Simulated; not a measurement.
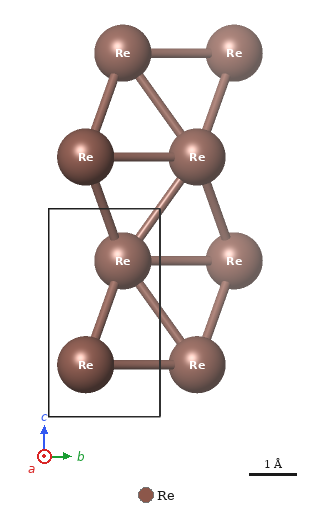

Starting structure of solid Re (built on the hcp type) (coarse preliminary run). A ball-and-stick model of the cell of the calculation, repeated 1 × 2 × 2 with one cell outlined, seen along the a axis.

The calculation used DFT PBE, scalar-relativistic, plane waves, PAW.

Input file:
```yaml
crystal:
  lattice:
    - [2.76, 0.0, 0.0]
    - [-1.38, 2.3902301144, 0.0]
    - [0.0, 0.0, 4.4574]
  atoms:
    - { symbol: Re, position: [0.3333333333, 0.6666666667, 0.75] }
    - { symbol: Re, position: [0.6666666667, 0.3333333333, 0.25] }
basis:
  ecutwfc: 600
  ecutrho_ratio: 5
kpoints:
  mp_grid: { grid: [8, 8, 4] }
hamiltonian:
  xc: pbe
scf:
  occupations: { method: gaussian, width: 0.05 }
output:
  forces: true
  stress: true
  eigenvalues: true
relax:
  f_tol: 0.03
  max_steps: 60
  cell: { stress_tol: 0.3 }
```

### Predict the outcome.

Over 2 accepted moves (4 points after the start) the energy falls by 6.9 meV per atom. All forces vanish by symmetry, so only the cell relaxes. Pressure: 6.99 GPa at the start and −0.03 GPa at the end. The line search rejected the trial step at point 1 of the run. The SCF was repeated once at an unchanged geometry on a basis and grid sized afresh for the cell, which shifted the energy by less than 0.05 meV per atom at most. No atom moves by more than 0.005 Å relative to the cell. The drawn cell changes as follows: a = b 2.760 → 2.770 Å (+0.4 %), c 4.457 → 4.508 Å (+1.1 %); the volume changes by +1.9 %. Near-neighbour distances that change, for instance: Re1–Re2 2.740 → 2.764 Å, Re1–Re1 2.760 → 2.770 Å. The space group stays P6_3/mmc (No. 194).

The structure at the end:

```
Re
1.0
     2.77005    0.00000    0.00000
    -1.38503    2.39894    0.00000
     0.00000    0.00000    4.50804
Re
2
Cartesian
  0.0000 1.5993 3.3810
  1.3850 0.7996 1.1270
```

After the run, drawn alike:

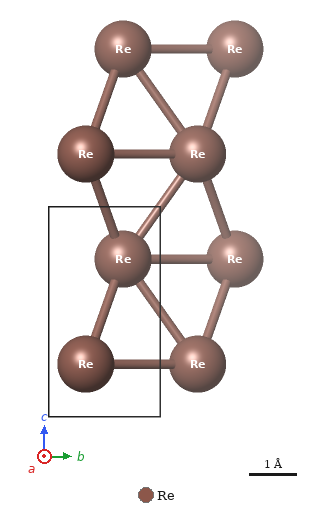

Timing: the PBE cell relaxation behind this (2 atoms in its input) took 1.9 s on 4 threads (processor not recorded). The program was a development build.
